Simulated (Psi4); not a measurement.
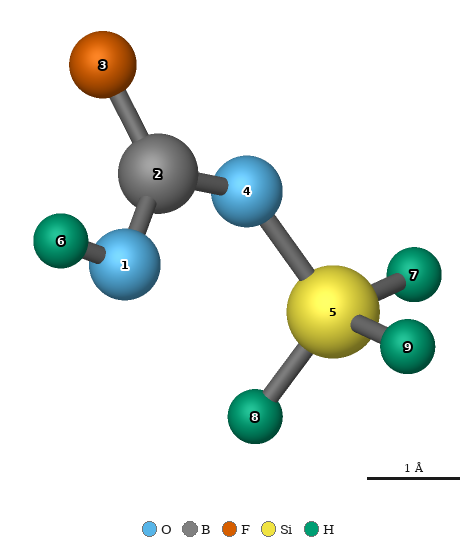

**Figure 1.** The structure as given in the input (ball-and-stick view, seen at a tilt; atoms are numbered from 1 in the order of the input). Bond lengths as drawn: B–F 1.33 Å, B–O 1.35 to 1.36 Å, H–O 0.96 Å, H–Si 1.48 Å and O–Si 1.65 Å.

## Single-point calculation of BSiH₄O₂F (charge +1) (part 1 of 2)

System: BSiH₄O₂F, charge +1, multiplicity 2.
Method: OMP2/6-31G*, UHF (Psi4 1.11).

The run did not end well. The geometry is that of the parent species in another charge or spin state. The geometry comes from this level: PBE0-D4/def2-TZVP.

The program's output:
```
Psi4 1.11 release

   => Loading Basis Set <=

    Name: 6-31G*
    Role: ORBITAL
    Keyword: BASIS

         ---------------------------------------------------------
                                   SCF
                              UHF Reference
                        1 Threads,   2098 MiB Core
         ---------------------------------------------------------

  ==> Geometry <==

    Molecular point group: c1
    Full point group: C1

    Geometry (in Bohr), charge = 1, multiplicity = 2:

       Center              X                  Y                   Z               Mass
    ------------   -----------------  -----------------  -----------------  -----------------
         O           -3.105969344859     0.230018103157     0.545894639813    15.994914619570
         B           -0.802960114859     1.364609673157     0.467848949813    11.009305360000
         F           -0.579783454859     3.809348363157     1.044593369813    18.998403162730
         O            1.283864445141     0.060320703157    -0.186941150187    15.994914619570
         SI           1.709619745141    -2.928848086843    -1.001791050187    27.976926534650
         H           -4.444651324859     1.351003643157     1.037412409813     1.007825032230
         H            4.445376255141    -3.229314536843    -1.504269230187     1.007825032230
         H            0.236200285141    -3.519765446843    -3.312548160187     1.007825032230
         H            0.923493675141    -4.622231666843     1.089757819813     1.007825032230

  Running in c1 symmetry.

  Rotational constants: A =      0.30896  B =      0.07639  C =      0.06260 [cm^-1]
  Rotational constants: A =   9262.27949  B =   2290.13969  C =   1876.68572 [MHz]
  Nuclear repulsion =  222.106224998276275

  Charge       = 1
  Multiplicity = 2
  Electrons    = 47
  Nalpha       = 24
  Nbeta        = 23

  ==> Algorithm <==

  SCF Algorithm Type is PK.
  DIIS enabled.
  MOM disabled.
  Fractional occupation disabled.
  Guess Type is SAP.
  Energy threshold   = 1.00e-09
  Density threshold  = 1.00e-06
  Integral threshold = 1.00e-12

  ==> Primary Basis <==

  Basis Set: 6-31G*
    Blend: 6-31G*
    Number of shells: 40
    Number of basis functions: 82
    Number of Cartesian functions: 87
    Spherical Harmonics?: true
    Max angular momentum: 2

  ==> Integral Setup <==

  Using in-core PK algorithm.
   Calculation information:
      Number of atoms:                   9
      Number of AO shells:              40
      Number of primitives:            103
      Number of atomic orbitals:        87
      Number of basis functions:        82

      Integral cutoff                 1.00e-12
      Number of threads:                 1

  Performing in-core PK
  Using 11583812 doubles for integral storage.
  We computed 296115 shell quartets total.
  Whereas there are 336610 unique shell quartets.

  ==> DiskJK: Disk-Based J/K Matrices <==

    J tasked:                  Yes
    K tasked:                  Yes
    wK tasked:                  No
    Memory [MiB]:             1573
    Schwarz Cutoff:          1E-12

  Minimum eigenvalue in the overlap matrix is 1.2327190432E-02.
  Reciprocal condition number of the overlap matrix is 2.8454121028E-03.
    Using symmetric orthogonalization.

  ==> Pre-Iterations <==

  ==> SAP guess <==

   => Molecular Quadrature <=

    Radial Scheme          =       TREUTLER
    Pruning Scheme         =           NONE
    Nuclear Scheme         =       TREUTLER

    Blocking Scheme        =         OCTREE
    BS radius alpha        =              1
    Pruning alpha          =              1
    Radial Points          =             75
    Spherical Points       =            302
    Total Points           =         194425
    Total Blocks           =           1498
    Max Points             =            256
    Max Functions          =             80
    Weights Tolerance      =       1.00E-15

   -------------------------------------------------------
    Irrep   Nso     Nmo     Nalpha   Nbeta   Ndocc  Nsocc
   -------------------------------------------------------
     A         82      82      24      23      23       1
   -------------------------------------------------------
    Total      82      82      24      23      23       1
   -------------------------------------------------------

  ==> Iterations <==

                        Total Energy        Delta E     RMS |[F,P]|

   @UHF iter   1:  -563.97001913102315   -5.63970e+02   1.68790e-02 ADIIS+DIIS
   @UHF iter   2:  -564.42023082547394   -4.50212e-01   1.26301e-02 EDIIS+DIIS
   @UHF iter   3:  -564.84401339330338   -4.23783e-01   2.56819e-03 EDIIS+DIIS
   @UHF iter   4:  -564.86294886159578   -1.89355e-02   8.14157e-04 ADIIS+DIIS
   @UHF iter   5:  -564.86580457087632   -2.85571e-03   2.96614e-04 ADIIS+DIIS
   @UHF iter   6:  -564.86656809936460   -7.63528e-04   1.37488e-04 ADIIS+DIIS
   @UHF iter   7:  -564.86678649604596   -2.18397e-04   5.10451e-05 DIIS
   @UHF iter   8:  -564.86681974854821   -3.32525e-05   2.22484e-05 DIIS
   @UHF iter   9:  -564.86682664739783   -6.89885e-06   1.24611e-05 DIIS
   @UHF iter  10:  -564.86682958835286   -2.94096e-06   1.18585e-05 DIIS
[... 53 lines of further cycles ...]
   @UHF iter  64:  -564.86694295050233   -1.68641e-05   4.30297e-05 ODA
   @UHF iter  65:  -564.86696709533271   -2.41448e-05   3.36091e-05 ODA
   @UHF iter  66:  -564.86699113572831   -2.40404e-05   5.14771e-05 DIIS
   @UHF iter  67:  -564.86699113572831    0.00000e+00   2.75275e-06 DIIS
   @UHF iter  68:  -564.86699113572831    0.00000e+00   2.63832e-06 DIIS
   @UHF iter  69:  -564.86699113572831    0.00000e+00   2.62269e-06 DIIS
   @UHF iter  70:  -564.86699113572831    0.00000e+00   2.58662e-06 DIIS
   @UHF iter  71:  -564.86699113572831    0.00000e+00   2.49135e-06 DIIS
   @UHF iter  72:  -564.86699113572831    0.00000e+00   2.16278e-06 DIIS
   @UHF iter  73:  -564.86699113572831    0.00000e+00   9.19419e-07 Converged
    Occupation by irrep:
              A
    DOCC [    23 ]
    SOCC [     1 ]
    NA   [    24 ]
    NB   [    23 ]

  Energy and wave function converged.

  ==> Post-Iterations <==

   @Spin Contamination Metric:   8.276178740E-02
   @S^2 Expected:                7.500000000E-01
   @S^2 Observed:                8.327617874E-01
   @S   Expected:                5.000000000E-01
   @S   Observed:                5.000000000E-01

    Orbital Energies [Eh]
    ---------------------

    Alpha Occupied:

       1A    -55.645546     2A    -11.943825     3A     -6.466024
       4A     -3.269920     5A      6.603889     6A      6.939462
       7A      7.511796     8A      7.582760     9A      7.912654
      10A      8.021041    11A      8.101034    12A      8.152223
      13A      8.439163    14A      8.533532    15A      8.538568
      16A      8.638634    17A      8.960744    18A      9.117846
      19A      9.417855    20A      9.498505    21A      9.596350
      22A      9.639867    23A      9.899632    24A     10.025980

    Alpha Virtual:

      25A     10.096550    26A     10.181789    27A     10.369284
      28A     10.533040    29A     10.618984    30A     10.691761
      31A     10.772898    32A     10.808941    33A     10.982329
      34A     11.300853    35A     11.458500    36A     11.610254
      37A     11.726874    38A     11.814930    39A     11.915446
      40A     12.272865    41A     12.323963    42A     12.355645
      43A     12.435355    44A     12.634237    45A     12.706094
      46A     12.820209    47A     12.871642    48A     13.064491
      49A     13.113809    50A     13.166153    51A     13.337122
      52A     13.544332    53A     13.605107    54A     13.643346
      55A     13.657275    56A     13.726890    57A     13.771190
      58A     13.844159    59A     13.930617    60A     14.011022
      61A     14.067705    62A     14.158310    63A     14.341707
      64A     14.577686    65A     14.751885    66A     14.836590
      67A     15.219034    68A     15.441461    69A     15.486674
      70A     15.491353    71A     15.658632    72A     15.682592
      73A     15.815056    74A     15.888274    75A     16.115957
      76A     16.128086    77A     16.278179    78A     16.518148
      79A     16.655360    80A     16.874958    81A     17.199559
      82A     17.389255

    Beta Occupied:

       1A    -55.598734     2A    -11.678873     3A     -6.252364
       4A     -3.005043     5A      6.696825     6A      7.312738
       7A      7.971541     8A      8.004710     9A      8.278554
      10A      8.438927    11A      8.495622    12A      8.534839
      13A      8.654472    14A      8.661229    15A      8.710102
      16A      8.785552    17A      9.394092    18A      9.871934
      19A      9.905359    20A     10.094578    21A     10.336760
      22A     10.407102    23A     10.436685

    Beta Virtual:

      24A     10.492454    25A     10.675145    26A     10.841773
      27A     10.916204    28A     10.952456    29A     11.181451
      30A     11.266442    31A     11.451692    32A     11.481304
      33A     11.557071    34A     11.961001    35A     12.019130
      36A     12.132289    37A     12.162136    38A     12.601101
      39A     12.714682    40A     12.987322    41A     13.095982
      42A     13.185617    43A     13.277691    44A     13.389879
      45A     13.535664    46A     13.579083    47A     13.736404
      48A     13.877679    49A     13.939705    50A     13.979266
      51A     13.998210    52A     14.013120    53A     14.133291
      54A     14.170738    55A     14.251065    56A     14.434537
      57A     14.440171    58A     14.488542    59A     14.502041
      60A     14.636806    61A     14.709796    62A     14.851909
      63A     15.104348    64A     15.305137    65A     15.334971
      66A     15.714923    67A     16.081052    68A     16.250222
      69A     16.266239    70A     16.314405    71A     16.483892
      72A     16.656236    73A     16.747356    74A     16.965410
      75A     16.994227    76A     17.001973    77A     17.194257
      78A     17.405329    79A     17.418169    80A     17.899295
      81A     18.134680    82A     18.445840

    Final Occupation by Irrep:
              A
    DOCC [    23 ]
    SOCC [     1 ]
    NA   [    24 ]
    NB   [    23 ]

  @UHF Final Energy:  -246.77747326397215

   => Energetics <=

    Nuclear Repulsion Energy =            222.1062249982762751
    One-Electron Energy =               -1797.7208953927415678
    Two-Electron Energy =                1328.8371971304932231
    Total Energy =                       -246.7774732639720696

  UHF NO Occupations:
  HONO-2 :   22  A 1.9857792
  HONO-1 :   23  A 1.9824877
  HONO-0 :   24  A 1.0000000
  LUNO+0 :   25  A 0.0175123
  LUNO+1 :   26  A 0.0142208
  LUNO+2 :   27  A 0.0038751
  LUNO+3 :   28  A 0.0021439

Computation Completed

Properties will be evaluated at   0.000000,   0.000000,   0.000000 [a0]

Properties computed using the SCF density matrix

 Multipole Moments:

 ------------------------------------------------------------------------------------
     Multipole            Electronic (a.u.)      Nuclear  (a.u.)        Total (a.u.)
 ------------------------------------------------------------------------------------
```

Cost: the Psi4 run behind this (9 atoms in its input) lasted 9 s of wall time on one thread of Intel Xeon Platinum 8375C (Ice Lake). Command: `psi4 --qcschema job.json -n 1 --memory 2200MB`. The host was shared with other jobs.
